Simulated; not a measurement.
## Run report: CH₈BN, molecular dynamics (part 1 of 3)

The run: molecular dynamics of CH₈BN. Method and program: RKS r2SCAN/6-31G*.

It belongs to a series of runs on one base structure; here: dynamics from the highest image of the converged band. Figures and captions count atoms from 1; the log counts them from 0 in places.

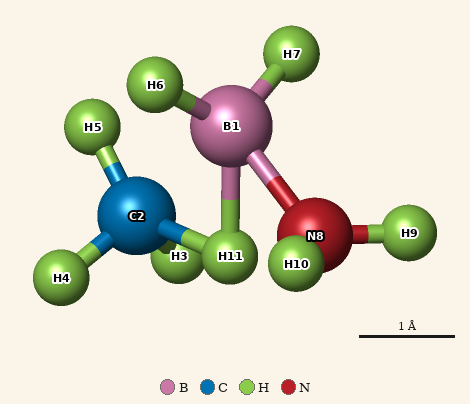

The input geometry (ball-and-stick view, seen at a tilt; atoms are numbered from 1 in the order of the input). Bond lengths as drawn: B–H 1.20 to 1.43 Å, B–N 1.58 Å, C–H 1.10 to 1.37 Å and H–N 1.01 Å.

## The input
```yaml
crystal:
  periodic: [false, false, false]
  atoms:
    - { symbol: B, position_ang: [-0.028145, -0.481712, 0.270425] }
    - { symbol: C, position_ang: [-0.082548, 0.173569, 1.991883] }
    - { symbol: H, position_ang: [-1.005424, 0.146028, 2.58755] }
    - { symbol: H, position_ang: [0.787928, 0.038234, 2.646114] }
    - { symbol: H, position_ang: [-0.016214, 1.183575, 1.573676] }
    - { symbol: H, position_ang: [1.059886, -0.16041, -0.130155] }
    - { symbol: H, position_ang: [-1.003215, -0.017812, -0.259188] }
    - { symbol: "N", position_ang: [-0.169392, -2.031825, 0.554545] }
    - { symbol: H, position_ang: [-1.012848, -2.49082, 0.232499] }
    - { symbol: H, position_ang: [0.650352, -2.609129, 0.409491] }
    - { symbol: H, position_ang: [-0.18358, -1.115099, 1.545357] }
basis:
  gaussian: { orbitals: "6-31G*" }
hamiltonian:
  xc: r2scan
md:
  timestep: 0.5
  n_steps: 200
  ensemble: nve
  temperature: 100.0
  initial_velocities: maxwell_boltzmann
  seed: 2714
```

Launch command:
```bash
dft run input.yaml --threads 1 --pin off --max-ram 2048MiB --backend cpu --events-out ev --progress --plain --runs-dir out
```

## Output
```
Engine: dft, x86_64-unknown-linux-gnu
Functional definition: r2SCAN
  parameter k0 = 0.174
  parameter k1 = 0.065
  parameter a1 = 4.9479
  exchange = r2scan_x(k0 = k0, k1 = k1, a1 = a1)
  correlation = r2scan_c
856 factors; their error is unknown
mean field evaluation 1: about -3323.0156 eV, gradient 5.7e1 eV
mean field evaluation 2: about -3317.8864 eV, gradient 7.3e1 eV
mean field evaluation 4: about -3329.9481 eV, gradient 3.3e0 eV
mean field evaluation 8: about -3329.9794 eV, gradient 5.7e-2 eV
mean field evaluation 16: about -3329.9297 eV, gradient 4.7e-6 eV
mean field -3329.92970125 eV, -122.3726594136 hartree, gradient 5.9e-6 eV, S^2 0.000000; 0 other end points of the search recorded, 0 dependent functions left out
the calculation of the forces begins
reference -3329.92970758 eV, -122.3726596462 hartree; 13, 13 occupied and 48, 48 virtual orbitals, 856 factors
md step     0: t =     0.00 fs  T =   100.0 K  F+E_penalty+E_count = -3329.92970125 eV  E_kin = 0.116334 eV  conserved = -3329.81336725 eV  (26 SCF iters)
these checks for a lower state are left out or cut short: starts, cluster_reference, orbital_swaps, neighbouring_geometries, increment
856 factors; their error is unknown
mean field -3329.92543239 eV, -122.3725025358 hartree, gradient 2.1e-5 eV, S^2 0.000000; 0 other end points of the search recorded, 0 dependent functions left out
the calculation of the forces begins
reference -3329.92543872 eV, -122.3725027684 hartree; 13, 13 occupied and 48, 48 virtual orbitals, 856 factors
md step     1: t =     0.50 fs  T =    96.4 K  F+E_penalty+E_count = -3329.92543239 eV  E_kin = 0.112138 eV  conserved = -3329.81329480 eV  (30 SCF iters)
[... from here on the SCF iterations and repeated set-up lines of each step are left out, up to the last step ...]
md step     2: t =     1.00 fs  T =    86.5 K  F+E_penalty+E_count = -3329.91366855 eV  E_kin = 0.100579 eV  conserved = -3329.81308924 eV  (30 SCF iters)
md step     3: t =     1.50 fs  T =    72.9 K  F+E_penalty+E_count = -3329.89764129 eV  E_kin = 0.084821 eV  conserved = -3329.81282050 eV  (31 SCF iters)
md step     4: t =     2.00 fs  T =    59.3 K  F+E_penalty+E_count = -3329.88155979 eV  E_kin = 0.068978 eV  conserved = -3329.81258151 eV  (30 SCF iters)
md step     5: t =     2.50 fs  T =    48.8 K  F+E_penalty+E_count = -3329.86916946 eV  E_kin = 0.056720 eV  conserved = -3329.81244926 eV  (30 SCF iters)
md step     6: t =     3.00 fs  T =    43.1 K  F+E_penalty+E_count = -3329.86255628 eV  E_kin = 0.050104 eV  conserved = -3329.81245273 eV  (30 SCF iters)
md step     7: t =     3.50 fs  T =    42.2 K  F+E_penalty+E_count = -3329.86169032 eV  E_kin = 0.049126 eV  conserved = -3329.81256476 eV  (30 SCF iters)
md step     8: t =     4.00 fs  T =    44.8 K  F+E_penalty+E_count = -3329.86483414 eV  E_kin = 0.052113 eV  conserved = -3329.81272138 eV  (30 SCF iters)
md step     9: t =     4.50 fs  T =    48.7 K  F+E_penalty+E_count = -3329.86952981 eV  E_kin = 0.056676 eV  conserved = -3329.81285376 eV  (31 SCF iters)
md step    10: t =     5.00 fs  T =    52.2 K  F+E_penalty+E_count = -3329.87368014 eV  E_kin = 0.060767 eV  conserved = -3329.81291353 eV  (29 SCF iters)
md step    11: t =     5.50 fs  T =    54.5 K  F+E_penalty+E_count = -3329.87632342 eV  E_kin = 0.063440 eV  conserved = -3329.81288355 eV  (29 SCF iters)
md step    12: t =     6.00 fs  T =    56.0 K  F+E_penalty+E_count = -3329.87792086 eV  E_kin = 0.065145 eV  conserved = -3329.81277592 eV  (29 SCF iters)
md step    13: t =     6.50 fs  T =    58.1 K  F+E_penalty+E_count = -3329.88017174 eV  E_kin = 0.067547 eV  conserved = -3329.81262508 eV  (29 SCF iters)
md step    14: t =     7.00 fs  T =    62.7 K  F+E_penalty+E_count = -3329.88546986 eV  E_kin = 0.072992 eV  conserved = -3329.81247740 eV  (29 SCF iters)
md step    15: t =     7.50 fs  T =    72.0 K  F+E_penalty+E_count = -3329.89616791 eV  E_kin = 0.083789 eV  conserved = -3329.81237905 eV  (29 SCF iters)
md step    16: t =     8.00 fs  T =    87.2 K  F+E_penalty+E_count = -3329.91385829 eV  E_kin = 0.101498 eV  conserved = -3329.81236061 eV  (29 SCF iters)
md step    17: t =     8.50 fs  T =   108.7 K  F+E_penalty+E_count = -3329.93891346 eV  E_kin = 0.126489 eV  conserved = -3329.81242399 eV  (27 SCF iters)
md step    18: t =     9.00 fs  T =   135.8 K  F+E_penalty+E_count = -3329.97048363 eV  E_kin = 0.157944 eV  conserved = -3329.81253979 eV  (29 SCF iters)
md step    19: t =     9.50 fs  T =   167.0 K  F+E_penalty+E_count = -3330.00698075 eV  E_kin = 0.194319 eV  conserved = -3329.81266154 eV  (29 SCF iters)
md step    20: t =    10.00 fs  T =   201.2 K  F+E_penalty+E_count = -3330.04682785 eV  E_kin = 0.234076 eV  conserved = -3329.81275176 eV  (29 SCF iters)
md step    21: t =    10.50 fs  T =   237.5 K  F+E_penalty+E_count = -3330.08907824 eV  E_kin = 0.276274 eV  conserved = -3329.81280457 eV  (29 SCF iters)
md step    22: t =    11.00 fs  T =   275.7 K  F+E_penalty+E_count = -3330.13357323 eV  E_kin = 0.320729 eV  conserved = -3329.81284386 eV  (28 SCF iters)
md step    23: t =    11.50 fs  T =   316.1 K  F+E_penalty+E_count = -3330.18065005 eV  E_kin = 0.367758 eV  conserved = -3329.81289203 eV  (28 SCF iters)
md step    24: t =    12.00 fs  T =   359.3 K  F+E_penalty+E_count = -3330.23085188 eV  E_kin = 0.417931 eV  conserved = -3329.81292091 eV  (28 SCF iters)
md step    25: t =    12.50 fs  T =   406.1 K  F+E_penalty+E_count = -3330.28528769 eV  E_kin = 0.472452 eV  conserved = -3329.81283564 eV  (28 SCF iters)
md step    26: t =    13.00 fs  T =   459.2 K  F+E_penalty+E_count = -3330.34679688 eV  E_kin = 0.534247 eV  conserved = -3329.81254990 eV  (28 SCF iters)
md step    27: t =    13.50 fs  T =   523.2 K  F+E_penalty+E_count = -3330.42078381 eV  E_kin = 0.608628 eV  conserved = -3329.81215577 eV  (28 SCF iters)
md step    28: t =    14.00 fs  T =   603.0 K  F+E_penalty+E_count = -3330.51347565 eV  E_kin = 0.701462 eV  conserved = -3329.81201385 eV  (28 SCF iters)
md step    29: t =    14.50 fs  T =   699.9 K  F+E_penalty+E_count = -3330.62675829 eV  E_kin = 0.814246 eV  conserved = -3329.81251233 eV  (28 SCF iters)
md step    30: t =    15.00 fs  T =   807.6 K  F+E_penalty+E_count = -3330.75311461 eV  E_kin = 0.939481 eV  conserved = -3329.81363374 eV  (28 SCF iters)
md step    31: t =    15.50 fs  T =   912.4 K  F+E_penalty+E_count = -3330.87633558 eV  E_kin = 1.061454 eV  conserved = -3329.81488120 eV  (28 SCF iters)
md step    32: t =    16.00 fs  T =   999.8 K  F+E_penalty+E_count = -3330.97878132 eV  E_kin = 1.163097 eV  conserved = -3329.81568460 eV  (28 SCF iters)
md step    33: t =    16.50 fs  T =  1060.4 K  F+E_penalty+E_count = -3331.04948027 eV  E_kin = 1.233655 eV  conserved = -3329.81582559 eV  (28 SCF iters)
md step    34: t =    17.00 fs  T =  1093.3 K  F+E_penalty+E_count = -3331.08736327 eV  E_kin = 1.271919 eV  conserved = -3329.81544395 eV  (28 SCF iters)
md step    35: t =    17.50 fs  T =  1104.1 K  F+E_penalty+E_count = -3331.09926761 eV  E_kin = 1.284458 eV  conserved = -3329.81480952 eV  (28 SCF iters)
md step    36: t =    18.00 fs  T =  1101.7 K  F+E_penalty+E_count = -3331.09584442 eV  E_kin = 1.281673 eV  conserved = -3329.81417152 eV  (28 SCF iters)
md step    37: t =    18.50 fs  T =  1095.3 K  F+E_penalty+E_count = -3331.08785527 eV  E_kin = 1.274198 eV  conserved = -3329.81365723 eV  (27 SCF iters)
md step    38: t =    19.00 fs  T =  1092.2 K  F+E_penalty+E_count = -3331.08395916 eV  E_kin = 1.270625 eV  conserved = -3329.81333448 eV  (28 SCF iters)
md step    39: t =    19.50 fs  T =  1097.2 K  F+E_penalty+E_count = -3331.08966057 eV  E_kin = 1.276440 eV  conserved = -3329.81322071 eV  (29 SCF iters)
md step    40: t =    20.00 fs  T =  1112.0 K  F+E_penalty+E_count = -3331.10698984 eV  E_kin = 1.293688 eV  conserved = -3329.81330180 eV  (29 SCF iters)
md step    41: t =    20.50 fs  T =  1135.6 K  F+E_penalty+E_count = -3331.13461866 eV  E_kin = 1.321058 eV  conserved = -3329.81356092 eV  (28 SCF iters)
md step    42: t =    21.00 fs  T =  1164.1 K  F+E_penalty+E_count = -3331.16822176 eV  E_kin = 1.354265 eV  conserved = -3329.81395703 eV  (29 SCF iters)
md step    43: t =    21.50 fs  T =  1192.0 K  F+E_penalty+E_count = -3331.20116667 eV  E_kin = 1.386735 eV  conserved = -3329.81443190 eV  (28 SCF iters)
md step    44: t =    22.00 fs  T =  1212.5 K  F+E_penalty+E_count = -3331.22550440 eV  E_kin = 1.410604 eV  conserved = -3329.81490078 eV  (28 SCF iters)
md step    45: t =    22.50 fs  T =  1219.0 K  F+E_penalty+E_count = -3331.23338933 eV  E_kin = 1.418145 eV  conserved = -3329.81524401 eV  (28 SCF iters)
md step    46: t =    23.00 fs  T =  1206.6 K  F+E_penalty+E_count = -3331.21904232 eV  E_kin = 1.403737 eV  conserved = -3329.81530529 eV  (28 SCF iters)
md step    47: t =    23.50 fs  T =  1174.4 K  F+E_penalty+E_count = -3331.18118375 eV  E_kin = 1.366238 eV  conserved = -3329.81494604 eV  (28 SCF iters)
md step    48: t =    24.00 fs  T =  1126.9 K  F+E_penalty+E_count = -3331.12510340 eV  E_kin = 1.310941 eV  conserved = -3329.81416195 eV  (28 SCF iters)
md step    49: t =    24.50 fs  T =  1073.9 K  F+E_penalty+E_count = -3331.06254974 eV  E_kin = 1.249327 eV  conserved = -3329.81322293 eV  (28 SCF iters)
md step    50: t =    25.00 fs  T =  1027.2 K  F+E_penalty+E_count = -3331.00758335 eV  E_kin = 1.194961 eV  conserved = -3329.81262234 eV  (29 SCF iters)
md step    51: t =    25.50 fs  T =   994.2 K  F+E_penalty+E_count = -3330.96929142 eV  E_kin = 1.156551 eV  conserved = -3329.81274036 eV  (29 SCF iters)
md step    52: t =    26.00 fs  T =   973.7 K  F+E_penalty+E_count = -3330.94624412 eV  E_kin = 1.132754 eV  conserved = -3329.81348967 eV  (28 SCF iters)
md step    53: t =    26.50 fs  T =   956.9 K  F+E_penalty+E_count = -3330.92762345 eV  E_kin = 1.113247 eV  conserved = -3329.81437648 eV  (29 SCF iters)
md step    54: t =    27.00 fs  T =   933.0 K  F+E_penalty+E_count = -3330.90028183 eV  E_kin = 1.085373 eV  conserved = -3329.81490840 eV  (27 SCF iters)
md step    55: t =    27.50 fs  T =   895.0 K  F+E_penalty+E_count = -3330.85607196 eV  E_kin = 1.041176 eV  conserved = -3329.81489600 eV  (28 SCF iters)
md step    56: t =    28.00 fs  T =   842.8 K  F+E_penalty+E_count = -3330.79495369 eV  E_kin = 0.980510 eV  conserved = -3329.81444371 eV  (28 SCF iters)
md step    57: t =    28.50 fs  T =   782.2 K  F+E_penalty+E_count = -3330.72368985 eV  E_kin = 0.909907 eV  conserved = -3329.81378269 eV  (27 SCF iters)
md step    58: t =    29.00 fs  T =   721.4 K  F+E_penalty+E_count = -3330.65241019 eV  E_kin = 0.839273 eV  conserved = -3329.81313729 eV  (28 SCF iters)
md step    59: t =    29.50 fs  T =   669.1 K  F+E_penalty+E_count = -3330.59109893 eV  E_kin = 0.778429 eV  conserved = -3329.81267011 eV  (28 SCF iters)
md step    60: t =    30.00 fs  T =   631.4 K  F+E_penalty+E_count = -3330.54696416 eV  E_kin = 0.734489 eV  conserved = -3329.81247495 eV  (28 SCF iters)
md step    61: t =    30.50 fs  T =   610.6 K  F+E_penalty+E_count = -3330.52289224 eV  E_kin = 0.710308 eV  conserved = -3329.81258465 eV  (28 SCF iters)
md step    62: t =    31.00 fs  T =   605.1 K  F+E_penalty+E_count = -3330.51691021 eV  E_kin = 0.703931 eV  conserved = -3329.81297914 eV  (28 SCF iters)
md step    63: t =    31.50 fs  T =   609.4 K  F+E_penalty+E_count = -3330.52257212 eV  E_kin = 0.708993 eV  conserved = -3329.81357915 eV  (28 SCF iters)
md step    64: t =    32.00 fs  T =   615.6 K  F+E_penalty+E_count = -3330.53035374 eV  E_kin = 0.716126 eV  conserved = -3329.81422800 eV  (29 SCF iters)
md step    65: t =    32.50 fs  T =   615.1 K  F+E_penalty+E_count = -3330.53028342 eV  E_kin = 0.715603 eV  conserved = -3329.81468012 eV  (29 SCF iters)
md step    66: t =    33.00 fs  T =   602.7 K  F+E_penalty+E_count = -3330.51583299 eV  E_kin = 0.701177 eV  conserved = -3329.81465616 eV  (29 SCF iters)
md step    67: t =    33.50 fs  T =   579.4 K  F+E_penalty+E_count = -3330.48804370 eV  E_kin = 0.674021 eV  conserved = -3329.81402253 eV  (29 SCF iters)
md step    68: t =    34.00 fs  T =   553.7 K  F+E_penalty+E_count = -3330.45712287 eV  E_kin = 0.644094 eV  conserved = -3329.81302853 eV  (29 SCF iters)
md step    69: t =    34.50 fs  T =   538.1 K  F+E_penalty+E_count = -3330.43825147 eV  E_kin = 0.625941 eV  conserved = -3329.81231031 eV  (28 SCF iters)
md step    70: t =    35.00 fs  T =   541.2 K  F+E_penalty+E_count = -3330.44201249 eV  E_kin = 0.629582 eV  conserved = -3329.81243067 eV  (28 SCF iters)
md step    71: t =    35.50 fs  T =   561.2 K  F+E_penalty+E_count = -3330.46622619 eV  E_kin = 0.652891 eV  conserved = -3329.81333495 eV  (28 SCF iters)
md step    72: t =    36.00 fs  T =   586.5 K  F+E_penalty+E_count = -3330.49675693 eV  E_kin = 0.682354 eV  conserved = -3329.81440291 eV  (27 SCF iters)
md step    73: t =    36.50 fs  T =   603.1 K  F+E_penalty+E_count = -3330.51657963 eV  E_kin = 0.701555 eV  conserved = -3329.81502482 eV  (29 SCF iters)
md step    74: t =    37.00 fs  T =   601.8 K  F+E_penalty+E_count = -3330.51505214 eV  E_kin = 0.700051 eV  conserved = -3329.81500110 eV  (29 SCF iters)
md step    75: t =    37.50 fs  T =   581.9 K  F+E_penalty+E_count = -3330.49138905 eV  E_kin = 0.676899 eV  conserved = -3329.81449030 eV  (29 SCF iters)
md step    76: t =    38.00 fs  T =   549.2 K  F+E_penalty+E_count = -3330.45264238 eV  E_kin = 0.638868 eV  conserved = -3329.81377389 eV  (25 SCF iters)
md step    77: t =    38.50 fs  T =   512.7 K  F+E_penalty+E_count = -3330.40948912 eV  E_kin = 0.596394 eV  conserved = -3329.81309496 eV  (29 SCF iters)
md step    78: t =    39.00 fs  T =   481.1 K  F+E_penalty+E_count = -3330.37234897 eV  E_kin = 0.559736 eV  conserved = -3329.81261315 eV  (29 SCF iters)
md step    79: t =    39.50 fs  T =   461.0 K  F+E_penalty+E_count = -3330.34871743 eV  E_kin = 0.536305 eV  conserved = -3329.81241212 eV  (29 SCF iters)
md step    80: t =    40.00 fs  T =   454.9 K  F+E_penalty+E_count = -3330.34172153 eV  E_kin = 0.529207 eV  conserved = -3329.81251412 eV  (29 SCF iters)
md step    81: t =    40.50 fs  T =   461.5 K  F+E_penalty+E_count = -3330.34973816 eV  E_kin = 0.536857 eV  conserved = -3329.81288084 eV  (29 SCF iters)
md step    82: t =    41.00 fs  T =   475.9 K  F+E_penalty+E_count = -3330.36707022 eV  E_kin = 0.553671 eV  conserved = -3329.81339879 eV  (29 SCF iters)
md step    83: t =    41.50 fs  T =   491.7 K  F+E_penalty+E_count = -3330.38586022 eV  E_kin = 0.571994 eV  conserved = -3329.81386582 eV  (29 SCF iters)
md step    84: t =    42.00 fs  T =   503.1 K  F+E_penalty+E_count = -3330.39934460 eV  E_kin = 0.585325 eV  conserved = -3329.81401971 eV  (28 SCF iters)
md step    85: t =    42.50 fs  T =   509.0 K  F+E_penalty+E_count = -3330.40583281 eV  E_kin = 0.592163 eV  conserved = -3329.81366976 eV  (29 SCF iters)
md step    86: t =    43.00 fs  T =   514.4 K  F+E_penalty+E_count = -3330.41131112 eV  E_kin = 0.598397 eV  conserved = -3329.81291457 eV  (28 SCF iters)
md step    87: t =    43.50 fs  T =   528.9 K  F+E_penalty+E_count = -3330.42756165 eV  E_kin = 0.615323 eV  conserved = -3329.81223886 eV  (28 SCF iters)
md step    88: t =    44.00 fs  T =   561.0 K  F+E_penalty+E_count = -3330.46479066 eV  E_kin = 0.652577 eV  conserved = -3329.81221330 eV  (28 SCF iters)
md step    89: t =    44.50 fs  T =   610.6 K  F+E_penalty+E_count = -3330.52335084 eV  E_kin = 0.710390 eV  conserved = -3329.81296128 eV  (28 SCF iters)
md step    90: t =    45.00 fs  T =   668.8 K  F+E_penalty+E_count = -3330.59203630 eV  E_kin = 0.778016 eV  conserved = -3329.81402012 eV  (27 SCF iters)
md step    91: t =    45.50 fs  T =   722.1 K  F+E_penalty+E_count = -3330.65480490 eV  E_kin = 0.840011 eV  conserved = -3329.81479432 eV  (28 SCF iters)
md step    92: t =    46.00 fs  T =   760.4 K  F+E_penalty+E_count = -3330.69964410 eV  E_kin = 0.884623 eV  conserved = -3329.81502131 eV  (28 SCF iters)
md step    93: t =    46.50 fs  T =   780.5 K  F+E_penalty+E_count = -3330.72282727 eV  E_kin = 0.908017 eV  conserved = -3329.81481071 eV  (28 SCF iters)
md step    94: t =    47.00 fs  T =   785.0 K  F+E_penalty+E_count = -3330.72761114 eV  E_kin = 0.913196 eV  conserved = -3329.81441469 eV  (28 SCF iters)
md step    95: t =    47.50 fs  T =   779.2 K  F+E_penalty+E_count = -3330.72051410 eV  E_kin = 0.906480 eV  conserved = -3329.81403396 eV  (28 SCF iters)
md step    96: t =    48.00 fs  T =   768.8 K  F+E_penalty+E_count = -3330.70810580 eV  E_kin = 0.894340 eV  conserved = -3329.81376532 eV  (28 SCF iters)
md step    97: t =    48.50 fs  T =   757.9 K  F+E_penalty+E_count = -3330.69528055 eV  E_kin = 0.881645 eV  conserved = -3329.81363512 eV  (29 SCF iters)
md step    98: t =    49.00 fs  T =   748.7 K  F+E_penalty+E_count = -3330.68466410 eV  E_kin = 0.871022 eV  conserved = -3329.81364203 eV  (29 SCF iters)
md step    99: t =    49.50 fs  T =   741.6 K  F+E_penalty+E_count = -3330.67654982 eV  E_kin = 0.862773 eV  conserved = -3329.81377666 eV  (27 SCF iters)
md step   100: t =    50.00 fs  T =   735.0 K  F+E_penalty+E_count = -3330.66907982 eV  E_kin = 0.855070 eV  conserved = -3329.81400946 eV  (29 SCF iters)
md step   101: t =    50.50 fs  T =   726.0 K  F+E_penalty+E_count = -3330.65884055 eV  E_kin = 0.844584 eV  conserved = -3329.81425697 eV  (29 SCF iters)
md step   102: t =    51.00 fs  T =   711.7 K  F+E_penalty+E_count = -3330.64231399 eV  E_kin = 0.827952 eV  conserved = -3329.81436220 eV  (29 SCF iters)
md step   103: t =    51.50 fs  T =   691.3 K  F+E_penalty+E_count = -3330.61837517 eV  E_kin = 0.804237 eV  conserved = -3329.81413831 eV  (28 SCF iters)
md step   104: t =    52.00 fs  T =   668.4 K  F+E_penalty+E_count = -3330.59103618 eV  E_kin = 0.777523 eV  conserved = -3329.81351310 eV  (28 SCF iters)
md step   105: t =    52.50 fs  T =   651.2 K  F+E_penalty+E_count = -3330.57023209 eV  E_kin = 0.757528 eV  conserved = -3329.81270420 eV  (28 SCF iters)
md step   106: t =    53.00 fs  T =   649.9 K  F+E_penalty+E_count = -3330.56829096 eV  E_kin = 0.756104 eV  conserved = -3329.81218700 eV  (28 SCF iters)
md step   107: t =    53.50 fs  T =   670.9 K  F+E_penalty+E_count = -3330.59284452 eV  E_kin = 0.780505 eV  conserved = -3329.81233971 eV  (27 SCF iters)
```

Time and hardware: the r2SCAN/6-31G* dynamics run behind this (11 atoms in its input) took 4.3 min of wall time on one thread of Intel Xeon 6975P-C (Granite Rapids), with a peak memory of 0.14 GiB. The host was shared with other jobs. The program was a development build.
